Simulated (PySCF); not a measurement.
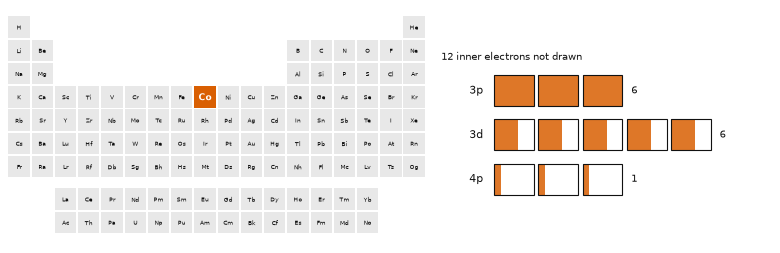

Figure 1. Left, the place of cobalt in the periodic table; right, the outer shells of the nominal configuration: a box for each of the 2l + 1 orbitals, shaded by the share of the shell that is filled, with the electron count at the right.

# Atomic calculation for Co²⁺

Co²⁺, configuration 1s2 2s2 2p6 3s2 3p6 3d6 4p1, multiplicity 6. Computed at this level: unrestricted PBE, def2-TZVPPD, non-relativistic, point nucleus (PySCF).

The program's output (extracts):
```
damping factor = 0
level_shift factor = 0
DIIS = <class 'pyscf.scf.diis.CDIIS'>
diis_start_cycle = 1
diis_space = 10
diis_damp = 0
SCF conv_tol = 1e-09
SCF conv_tol_grad = None
number electrons alpha = 15  beta = 10
XC functionals = PBE
    J. P. Perdew, K. Burke, and M. Ernzerhof.,  Phys. Rev. Lett. 77, 3865 (1996)
    J. P. Perdew, K. Burke, and M. Ernzerhof.,  Phys. Rev. Lett. 78, 1396 (1997)
    J. P. Perdew, K. Burke, and M. Ernzerhof.,  Phys. Rev. Lett. 77, 3865 (1996)
    J. P. Perdew, K. Burke, and M. Ernzerhof.,  Phys. Rev. Lett. 78, 1396 (1997)
cycle= 1 E= -1381.07659249248  delta_E= -0.011  |g|= 0.0707  |ddm|= 0.153
cycle= 2 E= -1381.07629177042  delta_E= 0.000301  |g|= 0.0837  |ddm|= 0.0563
cycle= 3 E= -1381.07743579585  delta_E= -0.00114  |g|= 0.00145  |ddm|= 0.0277
cycle= 4 E= -1381.0774360853  delta_E= -2.89e-07  |g|= 0.000167  |ddm|= 0.000664
cycle= 5 E= -1381.07743609104  delta_E= -5.74e-09  |g|= 8.33e-06  |ddm|= 0.000116
cycle= 6 E= -1381.07743609106  delta_E= -1.98e-11  |g|= 2.41e-06  |ddm|= 5.4e-06
converged SCF energy = -1381.07743609106  <S^2> = 8.7507448  2S+1 = 6.0002483
```

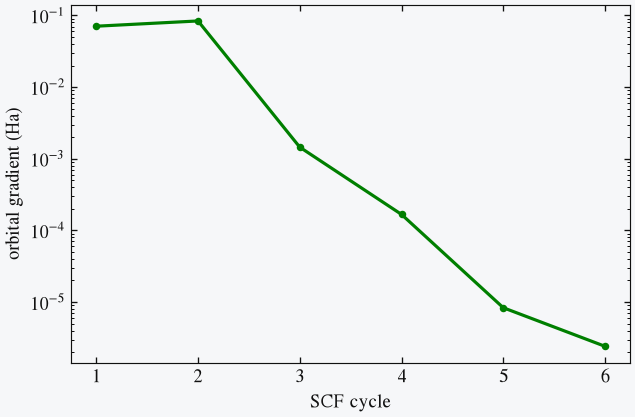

Figure 2. Convergence: orbital gradient against the SCF cycle. The residual falls almost steadily, with no more than small rises or pauses. It goes from 0.071 to 2.4×10⁻⁶ in 6 steps.

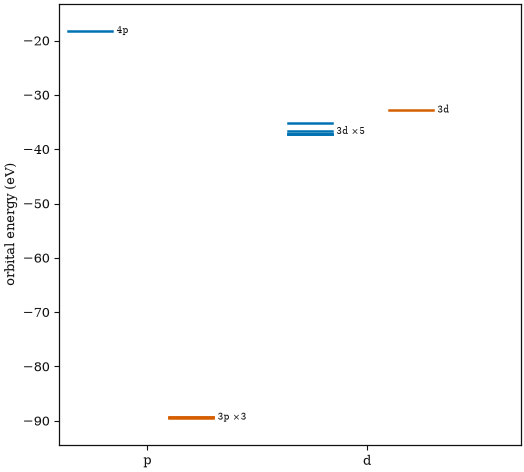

Figure 3. Orbital energies of the mean field, from the top down to −89.5 eV, by angular momentum, α spin at the left of each column and β at the right; ×n counts the orbitals under one label. Empty levels that the record names by l alone aren't drawn. The highest filled orbital is 4p α at −18.2 eV, the lowest empty one d β at −32.0 eV.

Input:
```python
from pyscf import gto, scf, dft, mp, cc
import basis_set_exchange as bse
mol = gto.M(atom="Co 0 0 0", charge=2, spin=5, symmetry="D2h",
            basis=gto.basis.parse(bse.get_basis("def2-TZVPPD", elements=["Co"], fmt="nwchem", header=False)))
mf = dft.UKS(mol, xc="PBE")
mf.irrep_nelec = {'Ag': (5, 3), 'B1g': (1, 1), 'B2g': (1, 0), 'B3g': (1, 0), 'B1u': (3, 2), 'B2u': (2, 2), 'B3u': (2, 2)}
mf.kernel()
```

The script is an equivalent of what the driver set up; the driver started from orbitals of its own, so the log can be shorter than this script's would be, and it computed the properties (radii, ⟨L²⟩, response) afterwards. It held the occupations shell by shell, which the script's counts by irreducible representation don't always enforce.

Launched within a batch (the task file carries these settings):
```bash
OMP_NUM_THREADS=1 python <driver script> TASK.json OUT
```

Key numbers:

- outcome: converged
- total energy: −1381.0774 hartree
- kinetic energy: 1379.3530 hartree
- ⟨S²⟩: 8.751
- ⟨L²⟩: 8.00
- SCF iterations: 6
- hardware: 1 CPU thread, shared host
- CPU time: 1.8 s (integrals apart)

Remarks:

The driver held the occupations shell by shell, and empty s levels lie below the filled 4p. This is not the ground configuration of the species. ⟨L²⟩ departs from that of the intended term, so the determinant mixes terms.
